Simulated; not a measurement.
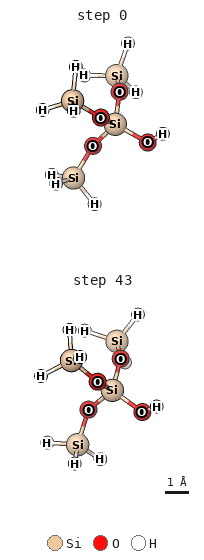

The structure of Si4H10O4 before (top) and after (bottom) a relaxation, at one scale.

A ball-and-stick model, seen from a free direction.

It is one of the separated products of a reaction.

These are results of an electronic-structure code, RKS PBE0-D4/def2-TZVP, not measurements.

The input:
```yaml
crystal:
  periodic: [false, false, false]
  atoms:
    - {symbol: Si, position_ang: [-0.139026, -1.775125, 1.932652]}
    - {symbol: O, position_ang: [-0.072415, -1.099502, 0.442232]}
    - {symbol: Si, position_ang: [0.503245, 0.078008, -0.496913]}
    - {symbol: O, position_ang: [2.112327, -0.131644, -0.594523]}
    - {symbol: O, position_ang: [0.186866, 1.539659, 0.119999]}
    - {symbol: Si, position_ang: [-1.011931, 2.590042, 0.497284]}
    - {symbol: O, position_ang: [-0.208151, -0.024337, -1.947123]}
    - {symbol: Si, position_ang: [-1.002842, -1.064406, -2.934450]}
    - {symbol: H, position_ang: [-0.354737, -0.723752, 2.959880]}
    - {symbol: H, position_ang: [-1.278634, -2.723996, 1.946358]}
    - {symbol: H, position_ang: [1.121180, -2.501636, 2.223438]}
    - {symbol: H, position_ang: [2.625426, 0.541206, -1.042980]}
    - {symbol: H, position_ang: [-2.058679, 1.904885, 1.299585]}
    - {symbol: H, position_ang: [-0.418859, 3.694532, 1.288710]}
    - {symbol: H, position_ang: [-1.623943, 3.135045, -0.741393]}
    - {symbol: H, position_ang: [-0.189498, -2.285740, -3.165732]}
    - {symbol: H, position_ang: [-1.236915, -0.370205, -4.223728]}
    - {symbol: H, position_ang: [-2.304307, -1.449064, -2.331106]}
basis:
  gaussian: {orbitals: def2-TZVP}
hamiltonian: {xc: pbe0, dispersion: d4}
relax: {f_tol: 0.005, max_steps: 200}
```

Command:
```bash
dft run in.yaml --threads 4 --pin off --events-out ev --progress --plain --max-ram 46080MiB --backend cuda --devices 0, --max-vram 37GiB
```

What changed between the two?

Answer. After 43 geometry steps the energy has fallen by 0.50 kJ/mol. Largest force component: 0.084 eV/Å at the start, 0.0034 eV/Å at the end. The forces were under the threshold at step 6 (counted from 0), but the run went on from there. H9 moves most after the best rigid fit: 1.06 Å. Largest moves by element: H 1.06 Å, O 0.34 Å, Si 0.28 Å. Bond angles that change, for instance: Si1–O2–Si3 147.8° → 142.8°. Among other motions, groups turn about O2–Si3 by about 40°, O5–Si6 by about 30°. The run took about 50 s of wall time on a shared GPU.

Hardware used: one NVIDIA H100 GPU, with 4 threads of AMD EPYC 7R13. The host and GPU were shared with other jobs. The program was a development build.
